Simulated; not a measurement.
Run report: LuBi, single-point calculation

The run: single-point calculation of LuBi (F-43m, 2 atoms in the cell). Method and program: DFT, PBE, plane waves, PAW, no spin polarisation.

The structure was built on a prototype by a generator. The geometry comes from this level: r2SCAN. It belongs to a series of runs on one base structure; here: basis.ecutwfc = 200. Figures and captions count atoms from 1; the log counts them from 0 in places.

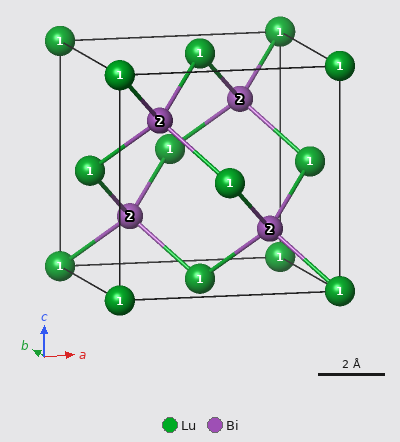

Fig. 1: The structure (ball-and-stick view of the cell 4 times as large as that of the calculation, set on its symmetry axes, seen slightly off an axis; atoms are numbered from 1 in the order of the input). An atom can appear more than once, as a periodic image.

Input
```yaml
crystal:
  lattice:
    - [0.0, 3.4623562563, 3.4623562563]
    - [3.4623562563, 0.0, 3.4623562563]
    - [3.4623562563, 3.4623562563, 0.0]
  atoms:
    - { symbol: Lu, position: [0.0, 0.0, 0.0] }
    - { symbol: Bi, position: [0.25, 0.25, 0.25] }
kpoints:
  mp_grid: { grid: [4, 4, 4] }
hamiltonian:
  xc: pbe
scf:
  occupations: { method: fixed }
  n_extra_bands: 4
output:
  forces: true
  stress: true
  eigenvalues: true
basis:
  ecutwfc: 200
```

Run on 4 threads of Arm Neoverse N1, 112 GiB of memory available, shared host.

Launched with:
```bash
dft run input.yaml --threads 4 --pin off --max-ram 3686MiB --backend cpu --events-out ev --progress --plain --runs-dir out
```

The program's output
```
Warning: basis.ecutwfc = 200 eV is below the records' recommended 420 eV, and the density's cutoff is lower with it unless basis.ecutrho_ratio is high enough to keep the records' density cutoff: compare with a run at a higher cutoff
scf.n_extra_bands = 4 over 20 filled bands (N_el = 40.0): the run solves 24 bands
Engine: dft, aarch64-unknown-linux-gnu
Pseudopotentials: kind: paw
Pseudopotential: Lu, paw, valence charge 25, recommended cutoff 420 eV (normal), Lu.paw
Pseudopotential: Bi, paw, valence charge 15, recommended cutoff 420 eV (normal), Bi.paw
Functional definition: PBE
  parameter kappa = 0.804
  parameter beta = 0.06672455060314922
  exchange = pbe_x(kappa = kappa, mu = beta*pi^2/3)
  correlation = pbe_c(beta = beta)
Crystal: 2 atoms, lattice volume = 83.013 Å³
Basis set: ecut = 200 eV, 531 PW (Γ), exchange–correlation on 48×48×48 points (8 copies of the dense FFT grid, shifted against one another)
Bands: 24, of which v1, the nominal top of the filled ones, is band 20 counted from 1 (19 counted from 0)
Symmetry: 24 space group operations
Space group: F-43m (ITA 216), of the structure as read, at distance tolerance 4.4e-5 Å
k-points: 8 of 64 (time reversal used)
Non-local potential: Lu, projectors of the file, l = 0: 3, l = 1: 2, l = 2: 2, l = 3: 3
Non-local potential: Bi, projectors of the file, l = 0: 2, l = 1: 2, l = 2: 2, l = 3: 2
PAW form: soft (Blöchl's): semilocal exchange-correlation on the pseudo side does not see the compensation charge
PAW one-centre angular grid: Lu, 590 points (default); XC on 64 Gauss nodes
PAW one-centre angular grid: Bi, 590 points (default); XC on 64 Gauss nodes
Initial density: superposition of atomic densities (neutral atoms: chi_scale 0, normalization atom), corrected by the library's trained network
Initial wavefunctions: pseudopotential atomic-orbital guess
Functional: x = pbe(κ = 0.804, μ = 0.2195149727645171), c = pbe(β = 0.06672455060314922)
SCF iter   1: F=—  HF=-27116.337734 eV  |F-HF|=—  |Δ(HF+E_count)|=         —  Δρ=4.83e-2  dr2=1.00e0  ethr=1.77e-3  ⟨swp⟩=3.4  Hψ=609  notcnv=0  defer=10
preconditioner: auto → none  [insulator: Δε(μ)=1.261 eV  Ē_g=14.992 eV  n_scr=14 (ndim 8)  ℏωp=25.1 eV  f_vac=0.160  ε∞_Penn≈3.8]
SCF iter   2: F=—  HF=-27113.002501 eV  |F-HF|=—  |Δ(HF+E_count)|=    3.34e0  Δρ=2.40e-2  dr2=3.96e-1  ethr=1.77e-3  ⟨swp⟩=2.9  Hψ=469  notcnv=0  defer=12
SCF iter   3: F=—  HF=-27112.753860 eV  |F-HF|=—  |Δ(HF+E_count)|=   2.49e-1  Δρ=6.68e-3  dr2=4.59e-2  ethr=9.89e-4  ⟨swp⟩=2.5  Hψ=323  notcnv=0  defer=10
SCF iter   4: F=—  HF=-27112.727037 eV  |F-HF|=—  |Δ(HF+E_count)|=   2.68e-2  Δρ=3.50e-3  dr2=1.85e-2  ethr=1.15e-4  ⟨swp⟩=2.1  Hψ=436  notcnv=0  defer=14
SCF iter   5: F=—  HF=-27112.721102 eV  |F-HF|=—  |Δ(HF+E_count)|=   5.94e-3  Δρ=6.75e-4  dr2=2.46e-4  ethr=4.63e-5  ⟨swp⟩=2.1  Hψ=333  notcnv=0  defer=14
SCF iter   6: F=—  HF=-27112.721057 eV  |F-HF|=—  |Δ(HF+E_count)|=   4.44e-5  Δρ=1.18e-4  dr2=6.94e-6  ethr=6.15e-7  ⟨swp⟩=2.4  Hψ=339  notcnv=0  defer=12
SCF iter   7: F=—  HF=-27112.720973 eV  |F-HF|=—  |Δ(HF+E_count)|=   8.37e-5  Δρ=1.14e-5  dr2=6.94e-8  ethr=2.50e-10  ⟨swp⟩=5.0  Hψ=898  notcnv=0
SCF iter   8: F=-27112.720974 eV  HF=-27112.720974 eV  |F-HF|=1.52e-9  |Δ(HF+E_count)|=   4.01e-8  Δρ=1.63e-6  dr2=1.42e-9  ethr=1.73e-10  ⟨swp⟩=2.0  Hψ=596  notcnv=0
SCF 1 converged in 8 iterations: F = -27112.720974 eV  dr2 = 1.42e-9
  greatest PAW one-centre occupation: 1.030 electrons in one spin orbital (limit 2), on the Bi atom at site 1 (counted from 0), in its partial waves of l = 2
```

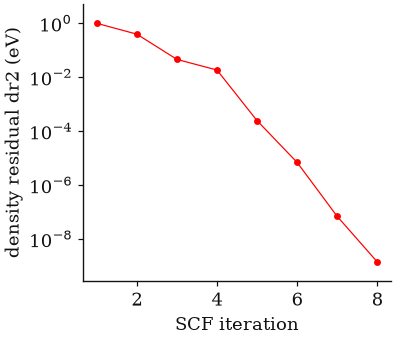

Fig. 2: Convergence of the self-consistent field: density residual dr2 against the SCF iteration. The residual falls at every step.

```
SCF converged after 8 iterations
Free energy (F): -27112.720974 eV
Harris-Foulkes:  -27112.720974 eV  (|F-HF|=1.52e-9)
Internal energy: -27112.720974 eV  (E = F + TS)
E sigma→0 (E₀):  -27112.720974 eV
Fermi energy:    7.151486 eV
--- Per-component energies (eV) ---
  E_band       = -395.023998
  E_kinetic    = 762.316032
  E_local      = -10005.769378  (includes V_loc(G=0)·N_el)
  E_nonlocal   = 1214.154078
  E_hartree    = 4108.604413
  E_xc         = -374.665854
  E_vxc        = -408.961356  (∫ρ·V_xc dr)
  E_paw        = -18140.045008  (= ΣΔE_a)
  E_vpaw       = -173.964349  (= ΣTr[D̂ρ^β])
  E_aug_tail   = -0.007333  (compensation charges beyond the density's cutoff)
  E_ewald      = -4677.307924
  E_smearing   = -0.000000  (= −TS)
  E_closure    = -0.000000  (closes the sum)
  Σ components = -27112.720974   (vs F -27112.720974, Δ=0.00e0)
--- Forces (eV/Å), atoms counted from 1 ---
  atom   1  Lu     0.00000000    -0.00000000    -0.00000000
  atom   2  Bi    -0.00000000     0.00000000     0.00000000
  max |Σ_I F_I| component: 1.85e-16 eV/Å
--- Stress (GPa, compression-positive) ---
       -0.667476       0.000000      -0.000000
        0.000000      -0.667476       0.000000
       -0.000000       0.000000      -0.667476
  P = ⅓ Tr σ = -0.6675 GPa (-6.675 kbar)
--- Band table (eV; the first three rows and the last of 8) ---
  k-point 0: bands = ["-50.7920", "-20.6617", "-20.6617", "-20.6617", "-14.2245", "-14.2245", "-14.2245", "-14.0730", "-14.0730", "-4.3362", "-4.3358", "-4.3358", "-4.3358", "-4.2806", "-4.2806", "-4.2806", "-2.7904", "6.7942", "6.7942", "6.7942", "8.7206", "10.1197", "10.1197", "13.7453"]
  k-point 1: bands = ["-50.7971", "-20.6729", "-20.6729", "-20.6600", "-14.2563", "-14.2563", "-14.2139", "-14.2139", "-14.2060", "-4.3922", "-4.3922", "-4.3844", "-4.3834", "-4.3363", "-4.3363", "-4.3323", "-2.5854", "5.5489", "6.8933", "6.8933", "9.9836", "9.9836", "10.4320", "11.1536"]
  k-point 2: bands = ["-50.7942", "-20.6694", "-20.6694", "-20.6615", "-14.2954", "-14.2642", "-14.2642", "-14.1312", "-14.1312", "-4.4142", "-4.3718", "-4.3718", "-4.3617", "-4.3607", "-4.3487", "-4.3487", "-2.3565", "4.9086", "6.9642", "6.9642", "9.6347", "10.3184", "10.3184", "11.2810"]
  k-point 7: bands = ["-50.7764", "-20.6532", "-20.6327", "-20.6285", "-14.1044", "-14.1032", "-14.0976", "-14.0872", "-13.8984", "-4.3401", "-4.3163", "-4.3155", "-4.2974", "-4.2783", "-4.2419", "-4.2315", "-2.2033", "5.3534", "5.9781", "6.9605", "8.8174", "10.1494", "10.2903", "10.9437"]
```

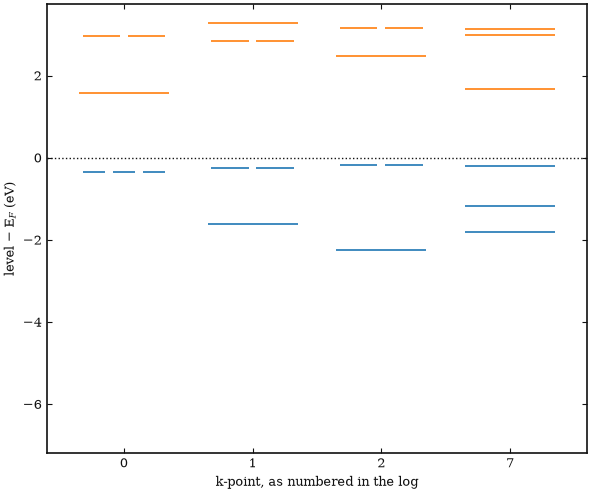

Fig. 3: Kohn–Sham levels near the Fermi level (dotted) at the few k-points that the log prints; levels within 0.02 eV of each other stand side by side. Among these points the highest filled and lowest empty levels are 1.76 eV apart; the gap on the full mesh, 1.38 eV, has an edge at a point that isn't printed.

Key numbers

```csv
quantity,value
outcome,converged
space group (tolerance 0.01 Å),F-43m (216)
electrons treated,40
free energy,−27112.7210 eV
Fermi energy,7.151 eV
gap on the k-point mesh,1.38 eV
pressure,−0.67 GPa
largest force (length of the vector),under 0.001 eV/Å
wall time,0.65 s (CPU time 1.6 s)
peak memory,0.29 GiB
```

Settings chosen away from the usual ones: basis.ecutwfc = 200. The program warns: the cutoff is below the recommended one. Spin–orbit coupling is left out, which matters for Bi.
